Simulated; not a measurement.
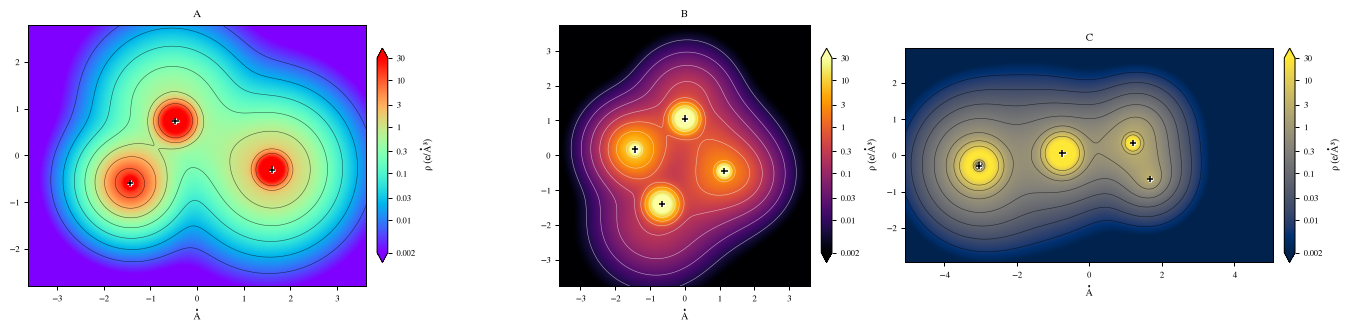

The electron density of 3 systems, each on a plane through atoms (crosses mark nuclei in the plane).

Computed with an electronic-structure code, isolated molecule in a Gaussian basis; Kohn-Sham density functional theory, functional PBE0.

System 1: FGeHSSi, the plane of atoms F1, Si4 and S3. Geometry: B3LYP-D3(BJ)/6-311G**.

```yaml
atoms:
  - { symbol: F, position_ang: [0.0955, -0.1881, -1.8810] }
  - { symbol: Ge, position_ang: [-0.6512, 2.9933, -2.9032] }
  - { symbol: S, position_ang: [-1.7416, 1.3369, -3.7808] }
  - { symbol: Si, position_ang: [-1.3840, 0.4999, -1.6514] }
  - { symbol: H, position_ang: [-0.7929, 2.1022, -1.3409] }
```

System 2: CH3GeTe (SMILES [CH3][Ge]#[Te+]) (charge +1), the plane of atoms Ge2, C1 and H5. Geometry: BLYP-D3(BJ)/def2-SVP; core potentials replace the inner electrons of Te.

```xyz
6

C    -1.6508    2.8134    1.8075
Ge   -0.5147    3.0883    0.2297
Te    0.8288    3.4128   -1.6363
H    -2.1081    1.8089    1.7102
H    -2.4168    3.6140    1.8027
H    -0.9951    2.8799    2.6983
```

System 3: CH4AlOSi (doublet), the plane of atoms C1, Al2 and Si4. Geometry: PBE0-D3(BJ)/def2-SVP.

```xyz
8

C     0.6369    0.1170   -0.9224
Al   -0.2095   -1.4180    0.0897
O    -0.9421   -0.2437    1.1754
Si   -0.2845    1.1066    0.4022
H     0.2996    0.2371   -1.9641
H     1.7377    0.1477   -0.8968
H    -1.3456    2.0043   -0.1454
H     0.6141    1.8826    1.3088
```

**Match each panel to its system.**

Panel A is system 1, FGeHSSi: the plane holds F, S and Si. Si–F (1.65 Å): the density is about 1 e/Å³ at the midpoint. Panel B is system 3, CH4AlOSi: the plane holds C, Al, O and Si. Si–O (1.69 Å): the density is about 1.1 e/Å³ at the midpoint. Panel C is system 2, CH3GeTe: the plane holds C, Ge, Te and H. C–Ge (1.96 Å): ρ at the midpoint is about 0.85 e/Å³.

Time and hardware: 3 timed runs behind this (inputs of 5 to 8 atoms) needed 6.3 to 10 s of wall time each, on 2 threads of Arm Neoverse V1 or Arm Neoverse V2. Launch command: `dft run input.yaml --threads 2 --pin off --max-ram 4350MiB --events-out events.jsonl --progress --plain --runs-dir runs`. The hosts were shared, and the program was a development build.
